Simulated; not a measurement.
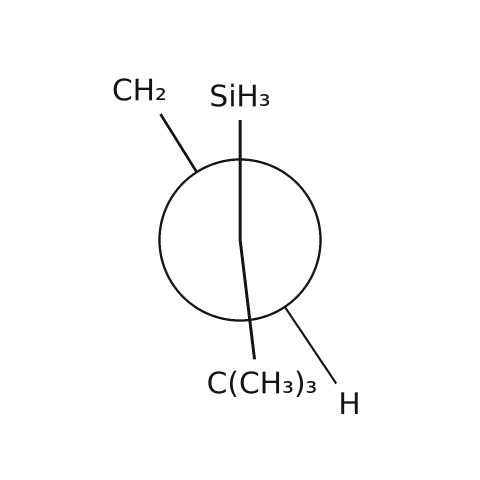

A Newman projection along the N–C bond, nitrogen in front; angles are drawn as computed, but eclipsed bonds slightly apart. The computed structure is the end point of a PBE-D4/def2-SVP optimisation. No frequency run is at hand to confirm it as a minimum.

Question: Which molecule is it?

Answer: C6H15NSi, C=CN([SiH3])C(C)(C)C

Question: What is the torsion angle from the front SiH3 to the back CH2? The sign is positive where the front bond must turn clockwise to cover the back bond.

Answer: −32°, synclinal (gauche).

The run behind this (23 atoms in its input) took 13 s of wall time on one NVIDIA H100 GPU, with 4 threads of AMD EPYC 7R13. The host and GPU were shared with other jobs. The program was a development build.
